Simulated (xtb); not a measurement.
Frequency calculation, with input and output: AlAsH3F3 (part 1 of 2)

- system: AlAsH3F3 (Al(AsH3)F3)
- method: GFN2-xTB, ALPB solvent ethanol (xtb 6.7.1)

The geometry was optimised with GFN2-xTB/ALPB(ethanol).

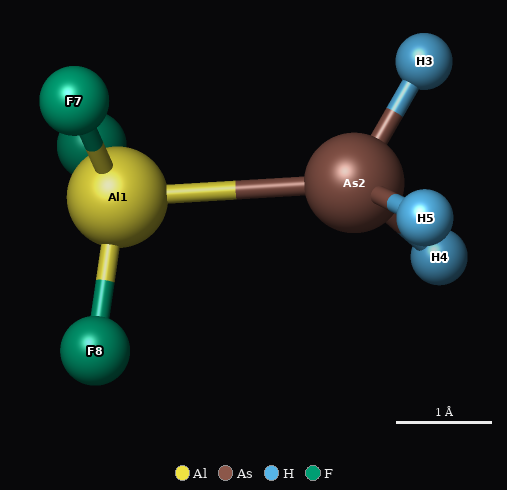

Figure 1. The structure (ball-and-stick view, seen at a tilt; atoms are numbered from 1 in the order of the input). Sticks mark near contacts.

### The input (geom.xyz)
```
8
AlAsF3H3
Al    -0.04698900     0.05442100    -1.43825500
As     0.03042000     0.01965400     1.06006100
H      0.72081700     1.07262600     1.85249100
H      0.63860900    -1.10540400     1.82004300
H     -1.20497700     0.05448000     1.88850900
F      1.56362300     0.03055000    -1.81263400
F     -0.84349300     1.47697000    -1.71774800
F     -0.89640900    -1.33071900    -1.74850100
```

### File .CHRG
```
0
```

### File .UHF
```
0
```

Machine: 1 thread of Arm Neoverse V1, 24 GiB of memory available, shared host.

Run as:
```bash
xtb geom.xyz --gfn2 --hess --alpb ethanol > geom.out
```

### Output
```
* xtb version 6.7.1
   ID    Z sym.   atoms
    1   13 Al     1
    2   33 As     2
    3    1 H      3-5
    4    9 F      6-8

           -------------------------------------------------
          |                Calculation Setup                |
           -------------------------------------------------

          program call               : xtb geom.xyz --gfn2 --hess --alpb ethanol
          coordinate file            : geom.xyz
          omp threads                :                     1

           -------------------------------------------------
          |                 G F N 2 - x T B                 |
           -------------------------------------------------

      * Hamiltonian:
        H0-scaling (s, p, d)           1.850000    2.230000    2.230000
        zeta-weighting                 0.500000
      * Dispersion:
        s8                             2.700000
        a1                             0.520000
        a2                             5.000000
        s9                             5.000000
      * Repulsion:
        kExp                           1.500000    1.000000
        rExp                           1.000000
      * Coulomb:
        alpha                          2.000000
        third order                    shell-resolved
        anisotropic                    true
        a3                             3.000000
        a5                             4.000000
        cn-shift                       1.200000
        cn-exp                         4.000000
        max-rad                        5.000000

      * Solvation model:               ALPB
        Solvent                        ethanol
        Parameter file                 internal GFN2-xTB/ALPB
        Dielectric constant                2.5300E+01
        Reference state                gsolv [1 M gas/solution]
        Free energy shift                  3.4113E-03 Eh       2.1406E+00 kcal/mol
        Temperature                        2.9815E+02 K
        Density                            7.8930E-01 kg/L
        Solvent mass                       4.6070E+01 g/mol
        Interaction kernel             P16
        Born radius scaling (c1)           1.6245E+00
        Born radii integrator          GBOBC
        Born offset                        0.0000E+00 a0       0.0000E+00 AA
        H-bond correction              true
        Ion screening                  false
        Surface tension                    1.0000E-05 Eh       1.5569E+01 dyn/cm
        Grid points                               230 per atom

          ...................................................
          :                      SETUP                      :
          :.................................................:
          :  # basis functions                  35          :
          :  # atomic orbitals                  33          :
          :  # shells                           15          :
          :  # electrons                        32          :
          :  max. iterations                   250          :
          :  Hamiltonian                  GFN2-xTB          :
          :  restarted?                      false          :
          :  GBSA solvation                   true          :
          :  PC potential                    false          :
          :  electronic temp.          300.0000000     K    :
          :  accuracy                    1.0000000          :
          :  -> integral cutoff          0.2500000E+02      :
          :  -> integral neglect         0.1000000E-07      :
          :  -> SCF convergence          0.1000000E-05 Eh   :
          :  -> wf. convergence          0.1000000E-03 e    :
          :  Broyden damping             0.4000000          :
          :  net charge                          0          :
          :  unpaired electrons                  0          :
          ...................................................

 iter      E             dE          RMSdq      gap      omega  full diag
   1    -19.4415904 -0.194416E+02  0.127E+01    6.28       0.0  T
   2    -19.4800781 -0.384877E-01  0.663E+00    6.36       1.0  T
   3    -19.4905751 -0.104969E-01  0.358E+00    6.53       1.0  T
   4    -19.4917914 -0.121636E-02  0.283E+00    6.54       1.0  T
   5    -19.4928443 -0.105286E-02  0.417E-01    6.56       1.0  T
   6    -19.4928499 -0.563044E-05  0.158E-01    6.56       1.0  T
   7    -19.4928863 -0.363672E-04  0.102E-01    6.56       1.0  T
   8    -19.4928874 -0.112432E-05  0.569E-02    6.56       1.0  T
   9    -19.4928914 -0.395430E-05  0.129E-02    6.56       2.7  T
  10    -19.4928916 -0.196708E-06  0.292E-03    6.56      12.1  T
  11    -19.4928916 -0.360078E-08  0.137E-03    6.56      25.8  T
  12    -19.4928916 -0.161051E-08  0.632E-04    6.56      55.9  T
  13    -19.4928916 -0.438682E-09  0.125E-04    6.56     283.2  T

   *** convergence criteria satisfied after 13 iterations ***

         #    Occupation            Energy/Eh            Energy/eV
      -------------------------------------------------------------
         1        2.0000           -0.8208065             -22.3353
       ...           ...                  ...                  ...
        10        2.0000           -0.5129122             -13.9571
        11        2.0000           -0.5048747             -13.7383
        12        2.0000           -0.5047681             -13.7354
        13        2.0000           -0.5008193             -13.6280
        14        2.0000           -0.4967238             -13.5165
        15        2.0000           -0.4966456             -13.5144
        16        2.0000           -0.4618282             -12.5670 (HOMO)
        17                         -0.2205828              -6.0024 (LUMO)
        18                         -0.2204005              -5.9974
        19                         -0.1323462              -3.6013
        20                         -0.1019748              -2.7749
        21                         -0.1018671              -2.7719
       ...                                ...                  ...
        33                          1.1942471              32.4971
      -------------------------------------------------------------
                  HL-Gap            0.2412454 Eh            6.5646 eV
             Fermi-level           -0.3412055 Eh           -9.2847 eV

 SCC (total)                   0 d,  0 h,  0 min,  0.006 sec
 SCC setup                      ...        0 min,  0.000 sec (  2.991%)
 Dispersion                     ...        0 min,  0.000 sec (  0.507%)
 classical contributions        ...        0 min,  0.000 sec (  0.113%)
 integral evaluation            ...        0 min,  0.001 sec ( 13.009%)
 iterations                     ...        0 min,  0.004 sec ( 60.307%)
 molecular gradient             ...        0 min,  0.001 sec ( 21.937%)
 printout                       ...        0 min,  0.000 sec (  0.935%)

         :::::::::::::::::::::::::::::::::::::::::::::::::::::
         ::                     SUMMARY                     ::
         :::::::::::::::::::::::::::::::::::::::::::::::::::::
         :: total energy             -19.433030494394 Eh    ::
         :: w/o Gsasa/hb/shift       -19.429442531503 Eh    ::
         :: gradient norm              0.000326863582 Eh/a0 ::
         :: HOMO-LUMO gap              6.564622204651 eV    ::
         ::.................................................::
         :: SCC energy               -19.492887368167 Eh    ::
         :: -> isotropic ES            0.102890284112 Eh    ::
         :: -> anisotropic ES          0.001259453872 Eh    ::
         :: -> anisotropic XC         -0.001346465932 Eh    ::
         :: -> dispersion             -0.003892678257 Eh    ::
         :: -> Gsolv                  -0.015984626225 Eh    ::
         ::    -> Gelec               -0.012396663334 Eh    ::
         ::    -> Gsasa               -0.006506712197 Eh    ::
         ::    -> Ghb                 -0.000492514328 Eh    ::
         ::    -> Gshift               0.003411263635 Eh    ::
         :: repulsion energy           0.059856873773 Eh    ::
         :: add. restraining           0.000000000000 Eh    ::
         :: total charge              -0.000000000000 e     ::
         :::::::::::::::::::::::::::::::::::::::::::::::::::::

           -------------------------------------------------
          |                Numerical Hessian                |
           -------------------------------------------------
step length          :   0.00500
SCC accuracy         :   0.30000
Hessian scale factor :   1.00000
frozen atoms in %    :   0.00000    0
RMS gradient         :   0.00033
estimated CPU  time      0.00 min

writing file <hessian>, containing the non-mass-weighted Hessian matrix in atomic units (Eₕ/Bohr²).

 projected vibrational frequencies (cm⁻¹)
eigval :       -0.00    -0.00    -0.00     0.00     0.00     0.00
eigval :       49.24    67.66    75.20   166.81   167.78   172.13
eigval :      239.81   246.12   303.01   606.50   804.65   805.88
eigval :      900.28   976.49   980.20  2011.36  2012.35  2020.04
           -------------------------------------------------
          |                Property Printout                |
           -------------------------------------------------

    * Orbital Energies and Occupations
```

The xtb run behind this (8 atoms in its input) took 0.2 s of wall time on one thread of Arm Neoverse V1. The machine was shared, so the time is rough.
